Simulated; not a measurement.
Geometry relaxation, with input and output: GaBH$_{3}$ClO (charge +1)

System: GaBH$_{3}$ClO, charge +1, multiplicity 2.
Method: PBE0/def2-SVP, UKS.

The geometry comes from this level: PBE0-D4/def2-TZVP. Figures and captions count atoms from 1; the log counts them from 0 in places.

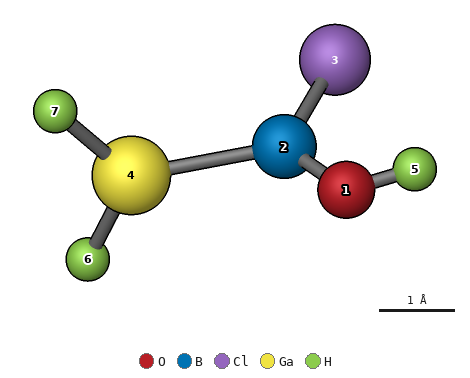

Figure 1. The structure as given in the input (ball-and-stick view, seen at a tilt; atoms are numbered from 1 in the order of the input). Sticks mark near contacts. Bond lengths as drawn: B–Cl 1.79 Å, B–Ga 2.09 Å, B–O 1.34 Å, Ga–H 1.57 Å and H–O 0.97 Å.

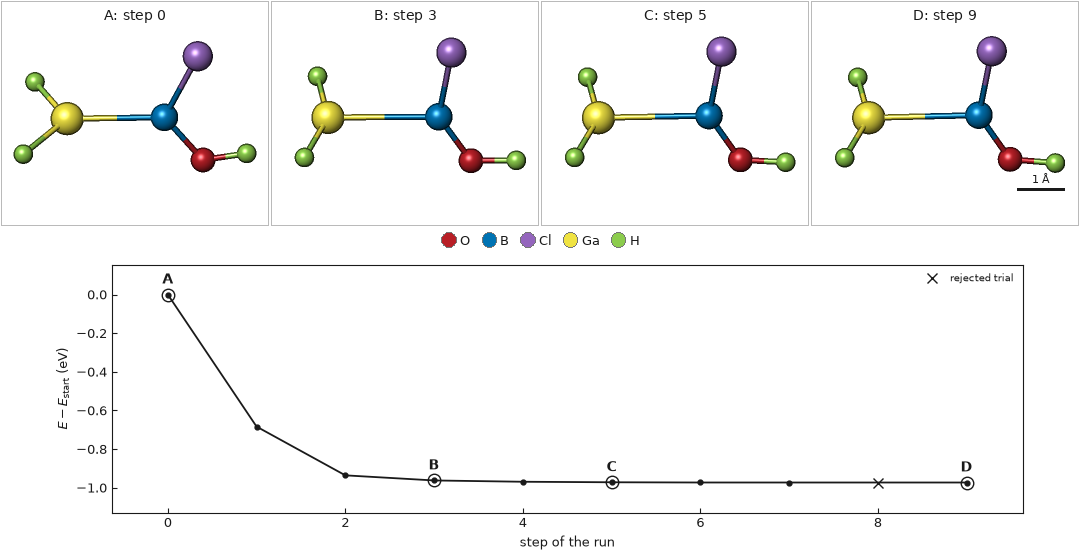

Figure 2. Frames of the relaxation (ball-and-stick view, seen at a tilt) above the curves, on which the letters mark them (the first geometry is step 0 here and step 1 in the log).

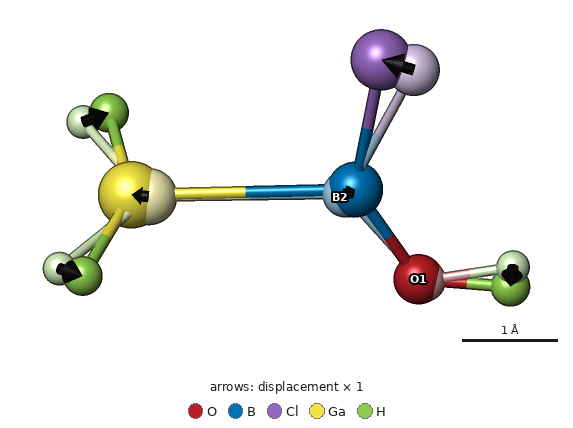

Figure 3. Start (faint) and end (solid) with the displacements as black arrows, at true length (ball-and-stick view, seen at a tilt). The two geometries are laid on each other by the best rigid fit. After 9 geometry steps the energy has fallen by 0.973 eV. The largest force component goes from 4.8 to 0.0033 eV/Å. The line search rejected the trial step at point 8 (counted from 0) and went back. The largest move after the best rigid fit is that of Cl3, 0.36 Å. Largest moves by element: Cl 0.36 Å, H 0.30 Å, Ga 0.18 Å, B 0.11 Å, O 0.06 Å. Distances before and after: B2–Ga4 2.095 → 2.375 Å, B2–Cl3 1.789 → 1.709 Å, O1–B2 1.344 → 1.296 Å, Ga4–H6 1.572 → 1.546 Å. Among the angles that change: H6–Ga4–H7 117.4° → 151.8°, O1–B2–Cl3 118.4° → 139.6°, B2–Ga4–H6 121.3° → 104.1°. (Atoms are counted from 1 in the order of the input.)

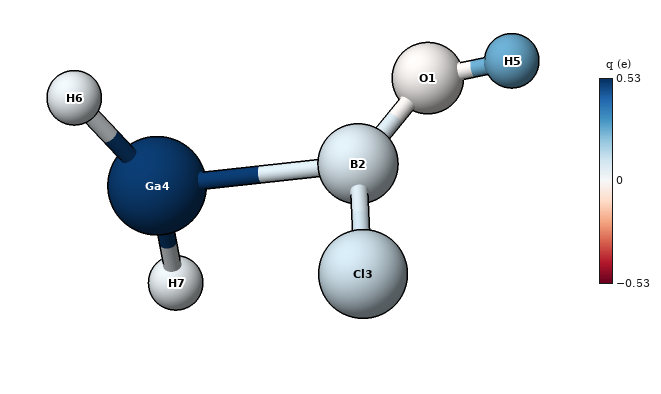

Figure 4. Mulliken charges, as the colour of each atom (ball-and-stick view, seen at a tilt; atoms are numbered from 1 in the order of the input). By element: O −0.01, B +0.07, Cl +0.10, Ga +0.50 and H +0.04 to +0.26 e.

The input and output of the run follow.

### The input
```yaml
crystal:
  periodic: [false, false, false]
  atoms:
    - {symbol: O, position_ang: [-0.845500, -1.229100, 0.927100]}
    - {symbol: B, position_ang: [-0.031900, -0.664900, 0.017900]}
    - {symbol: Cl, position_ang: [0.899000, -1.736200, -1.070500]}
    - {symbol: Ga, position_ang: [0.202400, 1.406200, -0.190800]}
    - {symbol: H, position_ang: [-0.850900, -2.194300, 0.905900]}
    - {symbol: H, position_ang: [-0.691300, 2.232500, -1.186100]}
    - {symbol: H, position_ang: [1.318000, 2.185900, 0.596500]}
basis:
  gaussian: {orbitals: def2-SVP}
total_charge: 1
magnetization: {spin_polarized: true, initial_magnetization: 1}
hamiltonian: {xc: pbe0}
relax: {}
```

Launch command:
```bash
dft run run.yaml --threads 1 --pin off --max-ram 3480MiB --events-out events.jsonl --progress --plain --runs-dir runs
```

### Output
```
The last accepted step is kept in runs//last_step.txt (removed where the run ends without a failure and the disk answers)
Functional definition: PBE0
  name "PBE0"
  parameter a = 0.25
  parameter kappa = 0.804
  parameter beta = 0.06672455060314922
  exchange = (1 - a)*pbe_x(kappa = kappa, mu = beta*pi^2/3) + a*exact_x
  correlation = pbe_c(beta = beta)
983 factors; integrals over basis functions are off by at most 2.3e-4 eV
mean field evaluation 1: about -67626.5528 eV, gradient 5.1e1 eV
mean field evaluation 2: about -67497.4234 eV, gradient 1.3e2 eV
mean field evaluation 4: about -67636.7322 eV, gradient 7.9e0 eV
mean field evaluation 8: about -67637.8261 eV, gradient 5.3e0 eV
mean field evaluation 16: about -67638.1637 eV, gradient 1.5e-2 eV
mean field evaluation 32: about -67637.9715 eV, gradient 1.1e0 eV
mean field -67638.16366412 eV, -2485.6566678624 hartree, gradient 4.1e-5 eV, S^2 0.755422; 2 other end points of the search recorded, 0 dependent functions left out
the calculation of the forces begins
reference -67638.16369320 eV, -2485.6566689312 hartree; 32, 31 occupied and 61, 62 virtual orbitals, 983 factors
relax step   1: F+E_penalty+E_count = -67638.16366412 eV  Δ(F+E_penalty+E_count) = +0.000e0 eV  max|allowed force component| = 4.783e0 eV/Å  Δτ_max = 0.0000 Å  (60 SCF iters, accepted)
these checks for a lower state are left out or cut short: starts, cluster_reference, orbital_swaps, neighbouring_geometries, increment
983 factors; integrals over basis functions are off by at most 2.4e-4 eV
mean field -67638.84702236 eV, -2485.6817808144 hartree, gradient 1.8e-5 eV, S^2 0.754027; 0 other end points of the search recorded, 0 dependent functions left out
the calculation of the forces begins
reference -67638.84705180 eV, -2485.6817818965 hartree; 32, 31 occupied and 61, 62 virtual orbitals, 983 factors
relax step   2: F+E_penalty+E_count = -67638.84702236 eV  Δ(F+E_penalty+E_count) = -6.834e-1 eV  max|allowed force component| = 2.402e0 eV/Å  Δτ_max = 0.1959 Å  (35 SCF iters, accepted)
these checks for a lower state are left out or cut short: starts, cluster_reference, orbital_swaps, neighbouring_geometries, increment
983 factors; integrals over basis functions are off by at most 2.4e-4 eV
mean field -67639.09929114 eV, -2485.6910515213 hartree, gradient 1.4e-5 eV, S^2 0.752919; 0 other end points of the search recorded, 0 dependent functions left out
the calculation of the forces begins
reference -67639.09932118 eV, -2485.6910526253 hartree; 32, 31 occupied and 61, 62 virtual orbitals, 983 factors
relax step   3: F+E_penalty+E_count = -67639.09929114 eV  Δ(F+E_penalty+E_count) = -2.523e-1 eV  max|allowed force component| = 4.687e-1 eV/Å  Δτ_max = 0.1647 Å  (33 SCF iters, accepted)
these checks for a lower state are left out or cut short: starts, cluster_reference, orbital_swaps, neighbouring_geometries, increment
983 factors; integrals over basis functions are off by at most 2.4e-4 eV
mean field -67639.12570612 eV, -2485.6920222540 hartree, gradient 2.2e-5 eV, S^2 0.752770; 0 other end points of the search recorded, 0 dependent functions left out
the calculation of the forces begins
reference -67639.12573629 eV, -2485.6920233626 hartree; 32, 31 occupied and 61, 62 virtual orbitals, 983 factors
relax step   4: F+E_penalty+E_count = -67639.12570612 eV  Δ(F+E_penalty+E_count) = -2.641e-2 eV  max|allowed force component| = 2.438e-1 eV/Å  Δτ_max = 0.0300 Å  (35 SCF iters, accepted)
these checks for a lower state are left out or cut short: starts, cluster_reference, orbital_swaps, neighbouring_geometries, increment
983 factors; integrals over basis functions are off by at most 2.3e-4 eV
mean field -67639.13246467 eV, -2485.6922706259 hartree, gradient 2.0e-5 eV, S^2 0.752741; 0 other end points of the search recorded, 0 dependent functions left out
the calculation of the forces begins
reference -67639.13249488 eV, -2485.6922717360 hartree; 32, 31 occupied and 61, 62 virtual orbitals, 983 factors
relax step   5: F+E_penalty+E_count = -67639.13246467 eV  Δ(F+E_penalty+E_count) = -6.759e-3 eV  max|allowed force component| = 1.512e-1 eV/Å  Δτ_max = 0.0308 Å  (35 SCF iters, accepted)
these checks for a lower state are left out or cut short: starts, cluster_reference, orbital_swaps, neighbouring_geometries, increment
983 factors; integrals over basis functions are off by at most 2.3e-4 eV
mean field evaluation 64: about -67639.1350 eV, gradient 1.3e-1 eV
mean field -67639.13510214 eV, -2485.6923675510 hartree, gradient 2.0e-5 eV, S^2 0.752726; 0 other end points of the search recorded, 0 dependent functions left out
the calculation of the forces begins
reference -67639.13513241 eV, -2485.6923686637 hartree; 32, 31 occupied and 61, 62 virtual orbitals, 983 factors
relax step   6: F+E_penalty+E_count = -67639.13510214 eV  Δ(F+E_penalty+E_count) = -2.637e-3 eV  max|allowed force component| = 8.380e-2 eV/Å  Δτ_max = 0.0213 Å  (35 SCF iters, accepted)
these checks for a lower state are left out or cut short: starts, cluster_reference, orbital_swaps, neighbouring_geometries, increment
983 factors; integrals over basis functions are off by at most 2.3e-4 eV
mean field -67639.13628833 eV, -2485.6924111429 hartree, gradient 2.0e-5 eV, S^2 0.752745; 0 other end points of the search recorded, 0 dependent functions left out
the calculation of the forces begins
reference -67639.13631863 eV, -2485.6924122564 hartree; 32, 31 occupied and 61, 62 virtual orbitals, 983 factors
relax step   7: F+E_penalty+E_count = -67639.13628833 eV  Δ(F+E_penalty+E_count) = -1.186e-3 eV  max|allowed force component| = 2.151e-2 eV/Å  Δτ_max = 0.0255 Å  (35 SCF iters, accepted)
these checks for a lower state are left out or cut short: starts, cluster_reference, orbital_swaps, neighbouring_geometries, increment
983 factors; integrals over basis functions are off by at most 2.3e-4 eV
mean field -67639.13634574 eV, -2485.6924132527 hartree, gradient 1.8e-5 eV, S^2 0.752743; 0 other end points of the search recorded, 0 dependent functions left out
the calculation of the forces begins
reference -67639.13637605 eV, -2485.6924143665 hartree; 32, 31 occupied and 61, 62 virtual orbitals, 983 factors
relax step   8: F+E_penalty+E_count = -67639.13634574 eV  Δ(F+E_penalty+E_count) = -5.741e-5 eV  max|allowed force component| = 1.196e-2 eV/Å  Δτ_max = 0.0058 Å  (28 SCF iters, accepted)
these checks for a lower state are left out or cut short: starts, cluster_reference, orbital_swaps, neighbouring_geometries, increment
983 factors; integrals over basis functions are off by at most 2.3e-4 eV
mean field -67639.13632089 eV, -2485.6924123393 hartree, gradient 2.6e-5 eV, S^2 0.752743; 0 other end points of the search recorded, 0 dependent functions left out
the calculation of the forces begins
reference -67639.13635120 eV, -2485.6924134532 hartree; 32, 31 occupied and 61, 62 virtual orbitals, 983 factors
relax step   9: F+E_penalty+E_count = -67639.13632089 eV  Δ(F+E_penalty+E_count) = +2.486e-5 eV  max|allowed force component| = 1.521e-2 eV/Å  Δτ_max = 0.0060 Å  (28 SCF iters, rejected (line search))
these checks for a lower state are left out or cut short: starts, cluster_reference, orbital_swaps, neighbouring_geometries, increment
983 factors; integrals over basis functions are off by at most 2.3e-4 eV
mean field -67639.13635873 eV, -2485.6924137300 hartree, gradient 2.4e-5 eV, S^2 0.752743; 0 other end points of the search recorded, 0 dependent functions left out
the calculation of the forces begins
reference -67639.13638904 eV, -2485.6924148439 hartree; 32, 31 occupied and 61, 62 virtual orbitals, 983 factors
relax step  10: F+E_penalty+E_count = -67639.13635873 eV  Δ(F+E_penalty+E_count) = -1.299e-5 eV  max|allowed force component| = 3.272e-3 eV/Å  Δτ_max = 0.0030 Å  (27 SCF iters, accepted)
983 factors; integrals over basis functions are off by at most 2.3e-4 eV
mean field evaluation 96: about -67630.6732 eV, gradient 4.8e1 eV
mean field -67639.13635873 eV, -2485.6924137300 hartree, gradient 2.4e-5 eV, S^2 0.752743; 1 other end points of the search recorded, 0 dependent functions left out
the calculation of the forces begins
reference -67639.13638904 eV, -2485.6924148439 hartree; 32, 31 occupied and 61, 62 virtual orbitals, 983 factors
Total energy: -67639.13638904 eV, -2485.6924148439 hartree
Atom 0 at    -0.829550    -1.171215     0.907843 Å, force     0.000745    -0.000594    -0.001113 eV/Å
Atom 1 at    -0.008117    -0.772767    -0.012591 Å, force    -0.000443     0.003272     0.002917 eV/Å
Atom 2 at     1.028682    -1.426307    -1.204085 Å, force     0.000598    -0.000939    -0.001283 eV/Å
Atom 3 at     0.239663     1.579618    -0.228922 Å, force    -0.000802    -0.000661     0.000654 eV/Å
Atom 4 at    -1.009534    -2.109166     1.087781 Å, force    -0.000566    -0.000674    -0.000017 eV/Å
Atom 5 at    -0.833556     1.976946    -1.267768 Å, force     0.000594    -0.000013    -0.000253 eV/Å
Atom 6 at     1.412211     1.922990     0.717742 Å, force    -0.000126    -0.000391    -0.000905 eV/Å
Dipole moment:    -0.205341    -0.137429     0.229262 e Å
```

### Trajectory as extended XYZ (Å, eV, eV/Å), 10 frames, from step=1 to step=10
```
7
Properties=species:S:1:pos:R:3:forces:R:3 step=1 energy=-67638.16366
O    -0.8455   -1.2291    0.9271    0.9509   2.1710  -1.0205
B    -0.0319   -0.6649    0.0179   -0.8088  -4.7829   0.7866
Cl    0.8990   -1.7362   -1.0705   -0.1995   1.6211   0.2728
Ga    0.2024    1.4062   -0.1908    0.4127   2.5832  -0.3972
H    -0.8509   -2.1943    0.9059   -0.1496  -0.3201   0.1607
H    -0.6913    2.2325   -1.1861   -0.3845  -0.6290  -0.1507
H     1.3180    2.1859    0.5965    0.1788  -0.6433   0.3483
7
Properties=species:S:1:pos:R:3:forces:R:3 step=2 energy=-67638.84702
O    -0.8522   -1.1762    0.9361    0.6671   0.6878  -0.7391
B    -0.0326   -0.7004    0.0178   -0.0403  -2.4022  -0.0213
Cl    0.9645   -1.5956   -1.1408   -0.5433   1.0891   0.6488
Ga    0.2317    1.4849   -0.2220    0.1849   1.5049  -0.1688
H    -0.9026   -2.1485    0.9658   -0.1802   0.0338   0.2057
H    -0.8091    2.0938   -1.2583    0.2050  -0.4620   0.2585
H     1.4001    2.0422    0.7013   -0.2932  -0.4513  -0.1840
7
Properties=species:S:1:pos:R:3:forces:R:3 step=3 energy=-67639.09929
O    -0.8528   -1.1616    0.9368   -0.0169  -0.4687   0.0054
B    -0.0374   -0.7416    0.0219    0.4007  -0.1038  -0.4573
Cl    0.9990   -1.4382   -1.1744   -0.2428   0.2472   0.2827
Ga    0.2486    1.5854   -0.2389    0.0077   0.1960  -0.0005
H    -0.9493   -2.1327    1.0195   -0.1471   0.2748   0.1750
H    -0.8510    1.9717   -1.2991    0.3226  -0.0800   0.2842
H     1.4427    1.9171    0.7342   -0.3242  -0.0655  -0.2895
7
Properties=species:S:1:pos:R:3:forces:R:3 step=4 energy=-67639.12571
O    -0.8537   -1.1797    0.9369    0.1353  -0.2438  -0.1604
B    -0.0349   -0.7603    0.0187    0.0267   0.0974  -0.0282
Cl    1.0037   -1.4117   -1.1784   -0.0410   0.0371   0.0480
Ga    0.2478    1.5937   -0.2378   -0.0093   0.0046   0.0115
H    -0.9680   -2.1434    1.0404   -0.1101   0.1408   0.1289
H    -0.8281    1.9779   -1.2917    0.1041  -0.0204   0.0933
H     1.4331    1.9236    0.7120   -0.1057  -0.0156  -0.0931
7
Properties=species:S:1:pos:R:3:forces:R:3 step=5 energy=-67639.13247
O    -0.8442   -1.1710    0.9256    0.1108  -0.1512  -0.1304
B    -0.0233   -0.7635    0.0046   -0.0660   0.0963   0.0800
Cl    1.0145   -1.4073   -1.1895    0.0259  -0.0313  -0.0307
Ga    0.2404    1.5836   -0.2297    0.0061  -0.0291  -0.0081
H    -0.9841   -2.1256    1.0596   -0.0702   0.0704   0.0810
H    -0.8229    1.9690   -1.2783   -0.0353   0.0235  -0.0241
H     1.4194    1.9149    0.7077    0.0287   0.0215   0.0323
7
Properties=species:S:1:pos:R:3:forces:R:3 step=6 energy=-67639.13510
O    -0.8366   -1.1738    0.9181    0.0735  -0.0764  -0.0838
B    -0.0143   -0.7719   -0.0029   -0.0682   0.0740   0.0711
Cl    1.0207   -1.4187   -1.1972    0.0270  -0.0283  -0.0288
Ga    0.2407    1.5839   -0.2305   -0.0043  -0.0421   0.0041
H    -0.9990   -2.1206    1.0740   -0.0297   0.0458   0.0362
H    -0.8254    1.9777   -1.2720   -0.0433   0.0137  -0.0382
H     1.4136    1.9235    0.7104    0.0451   0.0132   0.0393
7
Properties=species:S:1:pos:R:3:forces:R:3 step=7 energy=-67639.13629
O    -0.8270   -1.1646    0.9061    0.0011  -0.0215  -0.0022
B    -0.0043   -0.7726   -0.0162   -0.0023   0.0053   0.0026
Cl    1.0298   -1.4317   -1.2064   -0.0008  -0.0035   0.0009
Ga    0.2380    1.5779   -0.2272    0.0031   0.0050  -0.0033
H    -1.0097   -2.1020    1.0877   -0.0014   0.0074   0.0020
H    -0.8365    1.9736   -1.2655    0.0023   0.0036   0.0020
H     1.4096    1.9196    0.7214   -0.0020   0.0038  -0.0021
7
Properties=species:S:1:pos:R:3:forces:R:3 step=8 energy=-67639.13635
O    -0.8292   -1.1699    0.9070    0.0039   0.0008  -0.0064
B    -0.0079   -0.7732   -0.0145   -0.0029   0.0036   0.0120
Cl    1.0288   -1.4293   -1.2043    0.0022  -0.0016  -0.0049
Ga    0.2397    1.5796   -0.2288   -0.0022  -0.0004   0.0019
H    -1.0087   -2.1077    1.0883   -0.0018  -0.0010   0.0006
H    -0.8342    1.9773   -1.2669    0.0012   0.0000  -0.0010
H     1.4113    1.9233    0.7191   -0.0004  -0.0014  -0.0022
7
Properties=species:S:1:pos:R:3:forces:R:3 step=9 energy=-67639.13632 accepted=F
O    -0.8281   -1.1725    0.9098    0.0056   0.0064  -0.0010
B    -0.0053   -0.7729   -0.0090   -0.0152  -0.0006  -0.0055
Cl    1.0269   -1.4264   -1.2046    0.0051   0.0013   0.0010
Ga    0.2394    1.5802   -0.2295   -0.0002  -0.0013   0.0017
H    -1.0119   -2.1106    1.0852    0.0014  -0.0022   0.0017
H    -0.8332    1.9782   -1.2689    0.0019  -0.0038   0.0018
H     1.4119    1.9242    0.7170    0.0016   0.0002   0.0003
7
Properties=species:S:1:pos:R:3:forces:R:3 step=10 energy=-67639.13636
O    -0.8296   -1.1712    0.9078    0.0007  -0.0006  -0.0011
B    -0.0081   -0.7728   -0.0126   -0.0004   0.0033   0.0029
Cl    1.0287   -1.4263   -1.2041    0.0006  -0.0009  -0.0013
Ga    0.2397    1.5796   -0.2289   -0.0008  -0.0007   0.0007
H    -1.0095   -2.1092    1.0878   -0.0006  -0.0007   0.0000
H    -0.8336    1.9769   -1.2678    0.0006   0.0000  -0.0003
H     1.4122    1.9230    0.7177   -0.0001  -0.0004  -0.0009
```

### Key numbers

```csv
quantity,value
outcome,converged
total energy,−2485.692415 hartree
basis functions,93
largest force,0.004 eV/Å
⟨S²⟩,0.753
SCF solution under orbital rotations,stable
hardware,"1 thread of Arm Neoverse V2, 112 GiB of memory available, shared host"
wall time,82 s
peak memory,0.28 GiB
```
